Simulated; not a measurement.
**Geometry relaxation, with input and output: Ge₆₂Sb (charge +1) (part 1 of 2)**

System: Ge₆₂Sb (defect cell, 63 atoms in the cell, total charge +1).
Method: DFT, PBEsol, PAW, plane waves.

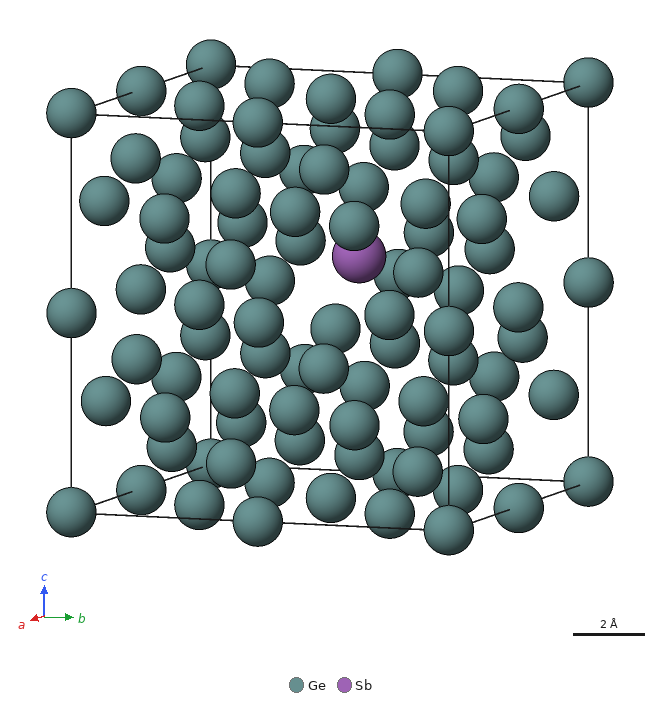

Fig. 1: The starting structure (spheres-only view of the cell of the calculation, seen slightly off an axis). An atom can appear more than once, as a periodic image.

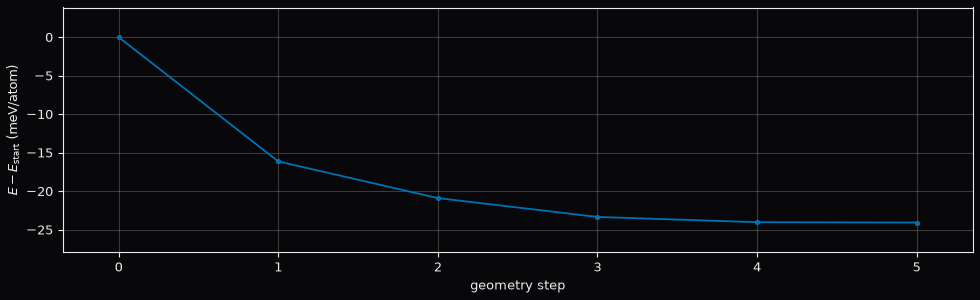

Fig. 2: Progress of the relaxation, step by step (the first geometry is step 0 here and step 1 in the log).

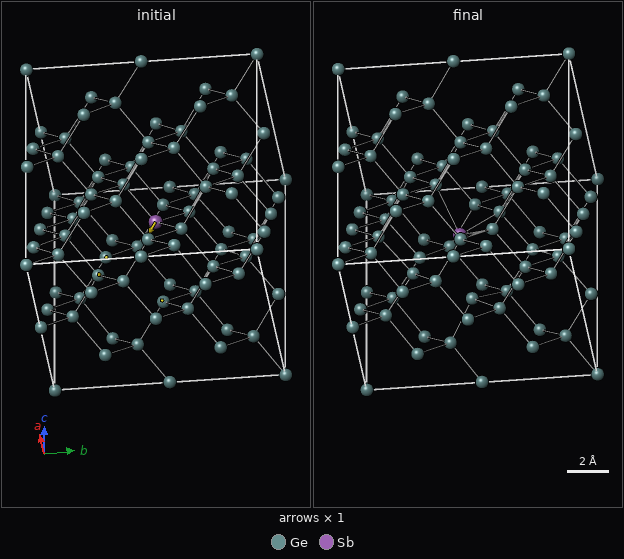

Fig. 3: Before (left) and after (right) the relaxation, at one scale (ball-and-stick view of the cell of the calculation (origin shifted), seen at an oblique angle). The yellow arrows give the displacements, at true length. Over 5 geometry steps the energy falls by 24.1 meV per atom. Largest force component: 2.1 eV/Å at the start, 0.025 eV/Å at the end. Sb63 moves most: 0.75 Å. Largest moves by element: Sb 0.75 Å, Ge 0.24 Å. The cell doesn't change. Distances before and after: Ge38–Sb63 2.424 → 2.755 Å, Ge54–Sb63 2.473 → 2.754 Å, Ge22–Sb63 2.499 → 2.755 Å, Ge24–Ge34 2.415 → 2.504 Å. Among the angles that change: Ge38–Sb63–Ge54 111.4° → 91.6°, Ge22–Sb63–Ge38 108.4° → 91.6°, Ge30–Ge22–Sb63 108.7° → 124.7°. (Atoms are counted from 1 in the order of the input.)

The input and output of the run follow.

## Input file
```yaml
crystal:
  lattice:
    - [11.351184, 0.000000, 0.000000]
    - [0.000000, 11.351184, 0.000000]
    - [0.000000, 0.000000, 11.351184]
  atoms:
    - { symbol: Ge, position: [0.000211, 0.000496, 0.001679] }
    - { symbol: Ge, position: [0.998788, 0.000399, 0.500431] }
    - { symbol: Ge, position: [0.004628, 0.496069, 0.000977] }
    - { symbol: Ge, position: [0.001504, 0.497697, 0.499484] }
    - { symbol: Ge, position: [0.502503, 0.001711, 0.996698] }
    - { symbol: Ge, position: [0.498978, 0.999239, 0.498936] }
    - { symbol: Ge, position: [0.496570, 0.501796, 0.998757] }
    - { symbol: Ge, position: [0.121454, 0.125398, 0.124928] }
    - { symbol: Ge, position: [0.122398, 0.129262, 0.625867] }
    - { symbol: Ge, position: [0.126019, 0.623485, 0.125306] }
    - { symbol: Ge, position: [0.126687, 0.624495, 0.624354] }
    - { symbol: Ge, position: [0.623510, 0.127141, 0.125248] }
    - { symbol: Ge, position: [0.626455, 0.123989, 0.625487] }
    - { symbol: Ge, position: [0.627376, 0.625736, 0.127721] }
    - { symbol: Ge, position: [0.250444, 0.248271, 0.995355] }
    - { symbol: Ge, position: [0.253745, 0.250278, 0.502252] }
    - { symbol: Ge, position: [0.248889, 0.747025, 0.999257] }
    - { symbol: Ge, position: [0.250361, 0.749703, 0.499698] }
    - { symbol: Ge, position: [0.752023, 0.247851, 0.000891] }
    - { symbol: Ge, position: [0.752645, 0.248081, 0.502291] }
    - { symbol: Ge, position: [0.747359, 0.750522, 0.000978] }
    - { symbol: Ge, position: [0.751377, 0.751081, 0.499345] }
    - { symbol: Ge, position: [0.376123, 0.374916, 0.122956] }
    - { symbol: Ge, position: [0.375845, 0.376818, 0.623742] }
    - { symbol: Ge, position: [0.375428, 0.874769, 0.122725] }
    - { symbol: Ge, position: [0.376420, 0.877971, 0.624501] }
    - { symbol: Ge, position: [0.871263, 0.375894, 0.124877] }
    - { symbol: Ge, position: [0.876061, 0.376520, 0.624018] }
    - { symbol: Ge, position: [0.873009, 0.870943, 0.127075] }
    - { symbol: Ge, position: [0.873535, 0.872754, 0.625932] }
    - { symbol: Ge, position: [0.251540, 0.001557, 0.249564] }
    - { symbol: Ge, position: [0.250412, 0.001973, 0.747204] }
    - { symbol: Ge, position: [0.248702, 0.499688, 0.249127] }
    - { symbol: Ge, position: [0.253650, 0.498973, 0.747815] }
    - { symbol: Ge, position: [0.750186, 0.999580, 0.249674] }
    - { symbol: Ge, position: [0.751156, 0.995692, 0.750936] }
    - { symbol: Ge, position: [0.751989, 0.499432, 0.249733] }
    - { symbol: Ge, position: [0.749883, 0.500635, 0.746282] }
    - { symbol: Ge, position: [0.377007, 0.124922, 0.375048] }
    - { symbol: Ge, position: [0.375994, 0.124478, 0.871148] }
    - { symbol: Ge, position: [0.374691, 0.626254, 0.376930] }
    - { symbol: Ge, position: [0.375419, 0.625344, 0.873022] }
    - { symbol: Ge, position: [0.872920, 0.126372, 0.375169] }
    - { symbol: Ge, position: [0.875437, 0.124636, 0.878621] }
    - { symbol: Ge, position: [0.875235, 0.622854, 0.374329] }
    - { symbol: Ge, position: [0.874218, 0.623603, 0.873010] }
    - { symbol: Ge, position: [0.995704, 0.247558, 0.249390] }
    - { symbol: Ge, position: [0.001907, 0.247792, 0.748946] }
    - { symbol: Ge, position: [0.001895, 0.751327, 0.253639] }
    - { symbol: Ge, position: [0.000434, 0.749771, 0.752606] }
    - { symbol: Ge, position: [0.501277, 0.248894, 0.249941] }
    - { symbol: Ge, position: [0.500365, 0.250674, 0.751111] }
    - { symbol: Ge, position: [0.498704, 0.747985, 0.252279] }
    - { symbol: Ge, position: [0.498852, 0.753718, 0.747595] }
    - { symbol: Ge, position: [0.121942, 0.375280, 0.371596] }
    - { symbol: Ge, position: [0.123800, 0.374398, 0.873015] }
    - { symbol: Ge, position: [0.127412, 0.873205, 0.372132] }
    - { symbol: Ge, position: [0.121723, 0.878684, 0.877309] }
    - { symbol: Ge, position: [0.624877, 0.375524, 0.371340] }
    - { symbol: Ge, position: [0.626573, 0.375845, 0.873335] }
    - { symbol: Ge, position: [0.627457, 0.874573, 0.376235] }
    - { symbol: Ge, position: [0.624641, 0.874375, 0.877826] }
    - { symbol: Sb, position: [0.623793, 0.623545, 0.625512] }
  symmetry: { detect: false }
kpoints:
  mp_grid: { grid: [1, 1, 1], shift: [0.25, 0.25, 0.25] }
hamiltonian:
  xc: pbesol
total_charge: 1
scf:
  occupations: { method: fermi_dirac, width: 0.01 }
relax:
  f_tol: 0.03
  max_steps: 80
  escape_saddle: false
  adjacent_minimum: "off"
output:
  forces: true
  eigenvalues: true
  populations: true
  charged_corrections: { epsilon: 16 }
  write_density: true
  write_potential: true
  elf: true
  volumetric_format: npy
```

Launch command:
```bash
dft run in.yaml --threads 4 --pin off --max-ram 38950MiB --runs-dir r --events-out ev --progress --plain --backend cuda --devices 0, --max-vram 37GiB
```

## What the program printed
```
Pseudopotentials: kind: paw
Functional definition: PBEsol
  exchange = pbesol_x
  correlation = pbesol_c
Crystal: 63 atoms, lattice volume = 1462.593 Å³
Basis set: ecut = 420 eV, 28425 PW (Γ), exchange–correlation on 160×160×160 points (8 copies of the dense FFT grid, shifted against one another)
Bands: 530, of which v1, the nominal top of the filled ones, is band 441 counted from 1 (440 counted from 0)
Symmetry: 1 space group operations
k-points: 1
Non-local potential: Ge, projectors of the file, l = 0: 2, l = 1: 2, l = 2: 3, l = 3: 1
Non-local potential: Sb, projectors of the file, l = 0: 2, l = 1: 2, l = 2: 2, l = 3: 2
PAW form: soft (Blöchl's): semilocal exchange-correlation on the pseudo side does not see the compensation charge
PAW frozen core: Ge, regenerated for the run's functional, and the local potential with it (the file was generated under x = pbe(κ = 0.804, μ = 0.2195149727645171), c = pbe(β = 0.06672455060314922))
PAW frozen core: Sb, regenerated for the run's functional, and the local potential with it (the file was generated under x = pbe(κ = 0.804, μ = 0.2195149727645171), c = pbe(β = 0.06672455060314922))
PAW one-centre angular grid: Ge, 590 points (default); XC on 64 Gauss nodes
PAW one-centre angular grid: Sb, 590 points (default); XC on 64 Gauss nodes
Initial density: superposition of atomic densities (neutral atoms scaled as one to the charged cell's electrons: chi_scale 0, normalization atom), corrected by the library's trained network
Initial wavefunctions: pseudopotential atomic-orbital guess
Functional: x = pbesol(κ = 0.804, μ = 0.12345679012345678), c = pbesol(β = 0.046)
SCF iter   1: F=—  HF=-270129.968094 eV  |F-HF|=—  |Δ(HF+E_count)|=         —  Δρ=5.67e-3  dr2=1.19e0  ethr=1.77e-3  ⟨swp⟩=6.0  Hψ=1891  notcnv=0
preconditioner: auto → Resta (q_TF=auto, 2.508 Å⁻¹)  ε∞=2.6  [insulator: Δε(μ)=0.825 eV  Ē_g=22.455 eV  σ=0.010 eV  W_gap=1.00  n_scr=388 (ndim 8)  ℏωp=28.8 eV  f_vac=0.074  D(μ)=0.00/eV (n_scr^D=0)  ε∞_Penn≈2.6]
SCF iter   2: F=—  HF=-270129.774367 eV  |F-HF|=—  |Δ(HF+E_count)|=   1.94e-1  Δρ=2.59e-3  dr2=3.58e-1  ethr=1.35e-4  ⟨swp⟩=3.0  Hψ=625  notcnv=0  defer=83
SCF iter   3: F=—  HF=-270129.734969 eV  |F-HF|=—  |Δ(HF+E_count)|=   3.94e-2  Δρ=1.72e-3  dr2=8.63e-2  ethr=4.06e-5  ⟨swp⟩=2.0  Hψ=548  notcnv=0  defer=83
SCF iter   4: F=—  HF=-270129.730810 eV  |F-HF|=—  |Δ(HF+E_count)|=   4.16e-3  Δρ=8.75e-4  dr2=1.94e-2  ethr=9.79e-6  ⟨swp⟩=2.0  Hψ=523  notcnv=0  defer=83
SCF iter   5: F=—  HF=-270129.728414 eV  |F-HF|=—  |Δ(HF+E_count)|=   2.40e-3  Δρ=2.71e-4  dr2=1.58e-3  ethr=2.20e-6  ⟨swp⟩=2.0  Hψ=582  notcnv=0  defer=83
SCF iter   6: F=—  HF=-270129.728868 eV  |F-HF|=—  |Δ(HF+E_count)|=   4.53e-4  Δρ=8.79e-5  dr2=4.68e-4  ethr=1.79e-7  ⟨swp⟩=2.0  Hψ=867  notcnv=0  defer=83
SCF iter   7: F=—  HF=-270129.728893 eV  |F-HF|=—  |Δ(HF+E_count)|=   2.55e-5  Δρ=3.84e-5  dr2=3.32e-5  ethr=5.31e-8  ⟨swp⟩=2.0  Hψ=535  notcnv=0  defer=83
SCF iter   8: F=-270129.728904 eV  HF=-270129.728913 eV  |F-HF|=8.80e-6  |Δ(HF+E_count)|=   1.99e-5  Δρ=1.67e-5  dr2=1.31e-5  ethr=2.55e-9  ⟨swp⟩=16.0  Hψ=5445  notcnv=0
SCF 1 converged in 8 iterations: F = -270129.728904 eV  dr2 = 1.31e-5
  greatest PAW one-centre occupation: 0.998 electrons in one spin orbital (limit 2), on the Ge atom at site 37 (counted from 0), in its partial waves of l = 2
relax step   1: F+E_penalty+E_count = -270129.72890427 eV  Δ(F+E_penalty+E_count) = +0.000e0 eV  max|allowed force component| = 2.056e0 eV/Å  Δτ_max = 0.0000 Å  (8 SCF iters, dr2 threshold 2.25e-5 eV, accepted)
Initial density: handed on by an earlier stage of this run
Initial wavefunctions: those handed on with the density
iter 1 solved again at ethr=8.93e-6 eV; its pass at ethr=3.10e-3 eV (dr2=7.88e-2 eV) is discarded
SCF iter   1: F=—  HF=-270130.757549 eV  |F-HF|=—  |Δ(HF+E_count)|=         —  Δρ=2.75e-3  dr2=7.98e-2  ethr=8.93e-6  ⟨swp⟩=2.0  Hψ=1953  notcnv=0  defer=82
preconditioner: auto → Resta (q_TF=auto, 2.508 Å⁻¹)  ε∞=2.7  [insulator: Δε(μ)=0.698 eV  Ē_g=22.355 eV  σ=0.010 eV  W_gap=1.00  n_scr=388 (ndim 8)  ℏωp=28.8 eV  f_vac=0.058  D(μ)=0.00/eV (n_scr^D=0)  ε∞_Penn≈2.7]
SCF iter   2: F=—  HF=-270130.745812 eV  |F-HF|=—  |Δ(HF+E_count)|=   1.17e-2  Δρ=1.38e-3  dr2=1.27e-2  ethr=8.93e-6  ⟨swp⟩=3.0  Hψ=567  notcnv=0  defer=82
SCF iter   3: F=—  HF=-270130.745561 eV  |F-HF|=—  |Δ(HF+E_count)|=   2.51e-4  Δρ=4.02e-4  dr2=3.14e-3  ethr=1.44e-6  ⟨swp⟩=2.0  Hψ=896  notcnv=0  defer=82
SCF iter   4: F=—  HF=-270130.745412 eV  |F-HF|=—  |Δ(HF+E_count)|=   1.49e-4  Δρ=1.28e-4  dr2=1.09e-3  ethr=3.56e-7  ⟨swp⟩=3.0  Hψ=890  notcnv=0  defer=82
SCF iter   5: F=-270130.745252 eV  HF=-270130.745316 eV  |F-HF|=6.40e-5  |Δ(HF+E_count)|=   9.64e-5  Δρ=4.64e-5  dr2=9.32e-5  ethr=1.13e-8  ⟨swp⟩=16.0  Hψ=5225  notcnv=0
SCF 2 converged in 5 iterations: F = -270130.745252 eV  dr2 = 9.32e-5
  greatest PAW one-centre occupation: 0.998 electrons in one spin orbital (limit 2), on the Ge atom at site 23 (counted from 0), in its partial waves of l = 2
relax step   2: F+E_penalty+E_count = -270130.74525165 eV  Δ(F+E_penalty+E_count) = -1.016e0 eV  max|allowed force component| = 8.438e-1 eV/Å  Δτ_max = 0.1948 Å  (5 SCF iters, dr2 threshold 1.00e-4 eV, accepted)
SCF iter   1: F=—  HF=-270131.052427 eV  |F-HF|=—  |Δ(HF+E_count)|=         —  Δρ=1.91e-3  dr2=4.24e-2  ethr=6.18e-5  ⟨swp⟩=6.0  Hψ=1347  notcnv=0  defer=82
preconditioner: auto → Resta (q_TF=auto, 2.508 Å⁻¹)  ε∞=2.7  [insulator: Δε(μ)=0.675 eV  Ē_g=22.344 eV  σ=0.010 eV  W_gap=1.00  n_scr=388 (ndim 8)  ℏωp=28.8 eV  f_vac=0.058  D(μ)=0.00/eV (n_scr^D=0)  ε∞_Penn≈2.7]
SCF iter   2: F=—  HF=-270131.046073 eV  |F-HF|=—  |Δ(HF+E_count)|=   6.35e-3  Δρ=9.83e-4  dr2=8.47e-3  ethr=4.81e-6  ⟨swp⟩=2.0  Hψ=1058  notcnv=0  defer=82
relax step   3: F+E_penalty+E_count = -270131.04529763 eV  Δ(F+E_penalty+E_count) = -3.000e-1 eV  max|allowed force component| = 3.531e-1 eV/Å  Δτ_max = 0.1948 Å  (6 SCF iters, dr2 threshold 4.45e-5 eV, accepted)
preconditioner: auto → Resta (q_TF=auto, 2.508 Å⁻¹)  ε∞=2.7  [insulator: Δε(μ)=0.614 eV  Ē_g=22.333 eV  σ=0.010 eV  W_gap=1.00  n_scr=388 (ndim 8)  ℏωp=28.8 eV  f_vac=0.057  D(μ)=0.00/eV (n_scr^D=0)  ε∞_Penn≈2.7]
SCF 4 converged in 6 iterations: F = -270131.199697 eV  dr2 = 6.70e-6
relax step   4: F+E_penalty+E_count = -270131.19969666 eV  Δ(F+E_penalty+E_count) = -1.544e-1 eV  max|allowed force component| = 1.389e-1 eV/Å  Δτ_max = 0.1963 Å  (6 SCF iters, dr2 threshold 2.10e-5 eV, accepted)
SCF iter   1: F=—  HF=-270131.249031 eV  |F-HF|=—  |Δ(HF+E_count)|=         —  Δρ=2.05e-3  dr2=5.05e-2  ethr=5.08e-5  ⟨swp⟩=6.0  Hψ=1257  notcnv=0  defer=82
preconditioner: auto → Resta (q_TF=auto, 2.508 Å⁻¹)  ε∞=2.7  [insulator: Δε(μ)=0.572 eV  Ē_g=22.331 eV  σ=0.010 eV  W_gap=1.00  n_scr=388 (ndim 8)  ℏωp=28.8 eV  f_vac=0.057  D(μ)=0.00/eV (n_scr^D=0)  ε∞_Penn≈2.7]
SCF iter   2: F=—  HF=-270131.242697 eV  |F-HF|=—  |Δ(HF+E_count)|=   6.33e-3  Δρ=1.05e-3  dr2=2.04e-2  ethr=5.72e-6  ⟨swp⟩=2.0  Hψ=724  notcnv=0  defer=82
SCF iter   3: F=—  HF=-270131.243359 eV  |F-HF|=—  |Δ(HF+E_count)|=   6.63e-4  Δρ=6.11e-4  dr2=1.27e-2  ethr=2.31e-6  ⟨swp⟩=3.0  Hψ=900  notcnv=0  defer=82
SCF iter   4: F=—  HF=-270131.243845 eV  |F-HF|=—  |Δ(HF+E_count)|=   4.86e-4  Δρ=1.17e-4  dr2=2.29e-4  ethr=1.44e-6  ⟨swp⟩=3.0  Hψ=523  notcnv=0  defer=82
SCF iter   5: F=—  HF=-270131.242655 eV  |F-HF|=—  |Δ(HF+E_count)|=   1.19e-3  Δρ=3.94e-5  dr2=5.38e-5  ethr=2.60e-8  ⟨swp⟩=2.0  Hψ=971  notcnv=0  defer=82
SCF iter   6: F=—  HF=-270131.242651 eV  |F-HF|=—  |Δ(HF+E_count)|=   3.47e-6  Δρ=1.60e-5  dr2=7.46e-6  ethr=6.10e-9  ⟨swp⟩=2.0  Hψ=543  notcnv=0  defer=82
SCF iter   7: F=-270131.242652 eV  HF=-270131.242652 eV  |F-HF|=3.84e-7  |Δ(HF+E_count)|=   4.28e-7  Δρ=7.13e-6  dr2=1.44e-6  ethr=3.38e-10  ⟨swp⟩=19.0  Hψ=5820  notcnv=0
SCF 5 converged in 7 iterations: F = -270131.242652 eV  dr2 = 1.44e-6
relax step   5: F+E_penalty+E_count = -270131.24265153 eV  Δ(F+E_penalty+E_count) = -4.295e-2 eV  max|allowed force component| = 4.137e-2 eV/Å  Δτ_max = 0.1435 Å  (7 SCF iters, dr2 threshold 2.98e-6 eV, accepted)
```

Time and hardware: the PBEsol relaxation behind this (63 atoms in its input) took 25 s on one NVIDIA H100 GPU, with 4 threads of AMD EPYC 7R13. The host was shared, and the program was a development build.
